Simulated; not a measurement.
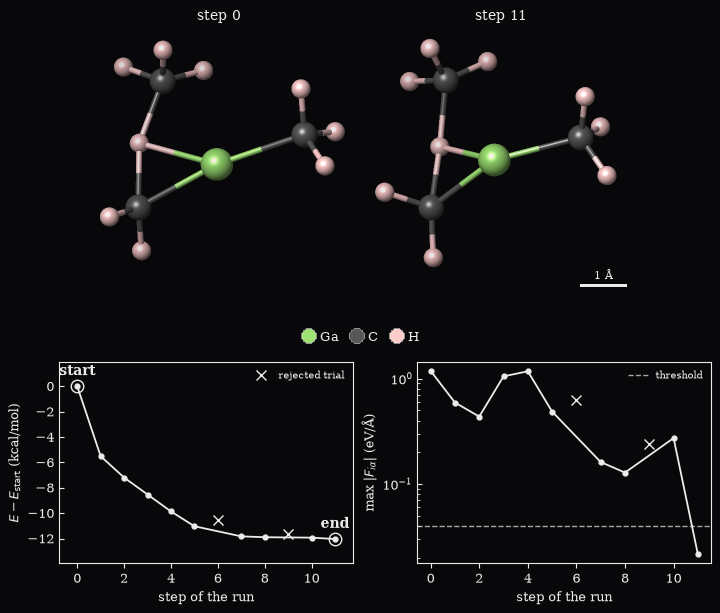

First and last geometry of a constrained relaxation of C$_{3}$H$_{9}$Ga, with the history of the run. A ball-and-stick model, seen at a tilt.

The reaction that was planned forms C2–H4 and breaks Ga1–C2, C3–H4 (atoms numbered from 1 in input order).

Level of theory: RKS PBE0-D4/def2-SVP. Set-up: held fixed: the distance between atoms 2 (C) and 4 (H), the distance between atoms 1 (Ga) and 2 (C), the distance between atoms 3 (C) and 4 (H), counting from 1; force threshold 0.04 eV/Å; at most 150 steps.

Q: Read the history and describe the run.

A: It converged. After 9 accepted moves (11 points after the start) the energy has fallen by 12.0 kcal/mol. Largest force component left free by the constraints: 1.2 eV/Å at the start, 0.022 eV/Å at the end. The line search rejected the trial steps at points 6, 9 of the run, counted from 0. The atom that moves furthest after the best rigid fit is an H atom (0.77 Å). By element the largest moves are H 0.77 Å, Ga 0.34 Å, C 0.24 Å. Among the contacts that change: Ga–H 2.018 → 1.862 Å, C–Ga 2.101 → 1.954 Å, C–Ga 2.009 → 1.871 Å, C–H 1.092 → 1.103 Å. Among the angles between lasting bonds that change: C–Ga–C 170.0° → 152.7°, Ga–C–H 118.0° → 124.1°, H–C–H 106.5° → 111.6°.

Timing: the PBE0-D4/def2-SVP run behind this (13 atoms in its input) needed 15 s of wall time on 8 threads of Intel Xeon Platinum 8488C. Command: `dft run in.yaml --threads 8 --pin off --events-out ev --progress --plain --max-ram 19148MiB`. The host was shared with other jobs. The program was a development build.
